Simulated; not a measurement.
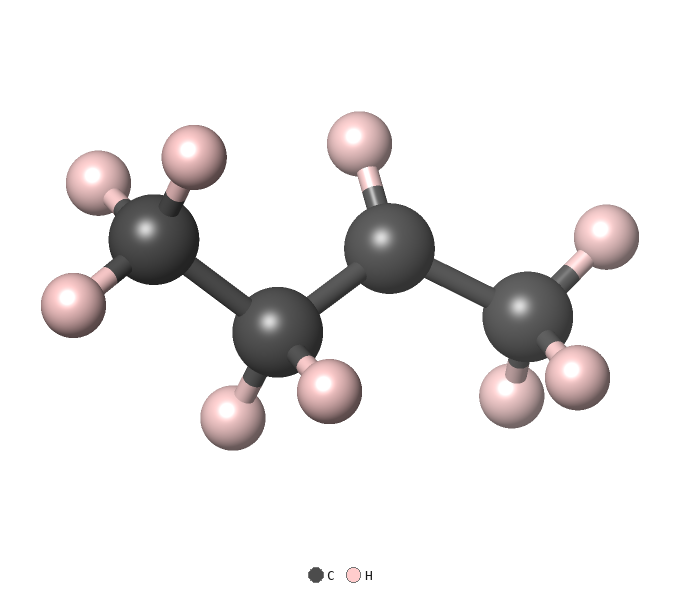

Starting geometry of the run.

Input:

```yaml
crystal:
  periodic: [false, false, false]
  atoms:
    - {symbol: C, position_ang: [-0.716515, 1.854834, 0.150188]}
    - {symbol: C, position_ang: [-0.258472, 0.495004, 0.515447]}
    - {symbol: C, position_ang: [0.152200, -0.479042, -0.524370]}
    - {symbol: C, position_ang: [0.793981, -1.738570, 0.034568]}
    - {symbol: H, position_ang: [-0.795465, 2.509562, 1.020147]}
    - {symbol: H, position_ang: [-1.707279, 1.838974, -0.331799]}
    - {symbol: H, position_ang: [-0.038046, 2.326352, -0.570425]}
    - {symbol: H, position_ang: [-0.422302, 0.134436, 1.526358]}
    - {symbol: H, position_ang: [-0.721837, -0.760037, -1.137950]}
    - {symbol: H, position_ang: [0.837866, 0.009596, -1.231070]}
    - {symbol: H, position_ang: [1.069404, -2.434134, -0.761036]}
    - {symbol: H, position_ang: [1.697466, -1.498304, 0.600370]}
    - {symbol: H, position_ang: [0.108990, -2.258680, 0.709582]}
basis:
  gaussian: {orbitals: "6-31G*"}
magnetization: {spin_polarized: true, initial_magnetization: 1}
hamiltonian: {xc: {name: BLYP}}
md: {timestep: 2 fs, n_steps: 20, ensemble: nve, temperature: 300, initial_velocities: maxwell_boltzmann, seed: 199}
```

It was started with:

```sh
dft run in.yaml --threads 4 --pin off --events-out ev --progress --plain --max-ram 10444MiB
```

Output (its end):

```
mean field -4290.22504497 eV, -157.6628623835 hartree, gradient 3.1e-5 eV, S^2 0.753490; 1 other end points of the search recorded, 0 dependent functions left out
the calculation of the forces begins
reference -4290.22532060 eV, -157.6628725127 hartree; 17, 16 occupied and 61, 62 virtual orbitals, 1068 factors
md step    20: t =    40.00 fs  T =   110.6 K  F+E_penalty+E_count = -4290.22504497 eV  E_kin = 0.157253 eV  conserved = -4290.06779209 eV  (30 SCF iters)
Total energy: -4290.22532060 eV, -157.6628725127 hartree
Atom 0 at    -0.786071     1.902414     0.169221 Å, force     1.469958     0.393657    -0.954144 eV/Å
Atom 1 at    -0.196953     0.526171     0.495668 Å, force    -0.246381     0.869532    -0.553106 eV/Å
Atom 2 at     0.175336    -0.510653    -0.519673 Å, force    -1.424037     0.082421    -0.488523 eV/Å
Atom 3 at     0.775695    -1.787025     0.052595 Å, force     0.833934    -0.409730    -1.850799 eV/Å
Atom 4 at    -1.504822     2.227318     0.942737 Å, force     0.358059     0.272018     0.042271 eV/Å
Atom 5 at    -1.328578     1.949992    -0.813100 Å, force     0.182248    -0.373777     0.420035 eV/Å
Atom 6 at     0.085827     2.709333    -0.009938 Å, force    -1.519473    -1.140359     0.717954 eV/Å
Atom 7 at    -0.056520     0.265188     1.542808 Å, force     0.017466     0.041917     0.258433 eV/Å
Atom 8 at    -0.757957    -0.805561    -1.102428 Å, force     0.266714     0.209849     0.408516 eV/Å
Atom 9 at     0.821206    -0.189371    -1.356258 Å, force     0.271295     0.546118     0.094649 eV/Å
Atom 10 at     0.735768    -2.503566    -0.840082 Å, force     0.269896     0.165154     1.314223 eV/Å
Atom 11 at     1.844743    -1.592705     0.294464 Å, force    -0.317071    -0.372821     0.235334 eV/Å
Atom 12 at     0.227102    -2.177153     0.904093 Å, force    -0.162609    -0.283979     0.355157 eV/Å
Dipole moment:    -0.014727    -0.003090    -0.027439 e Å
```

The calculation finished and met its thresholds.

The run behind this (13 atoms in its input) needed 25 s of wall time on 4 threads of Arm Neoverse V1. The host was shared, and the program was a development build.
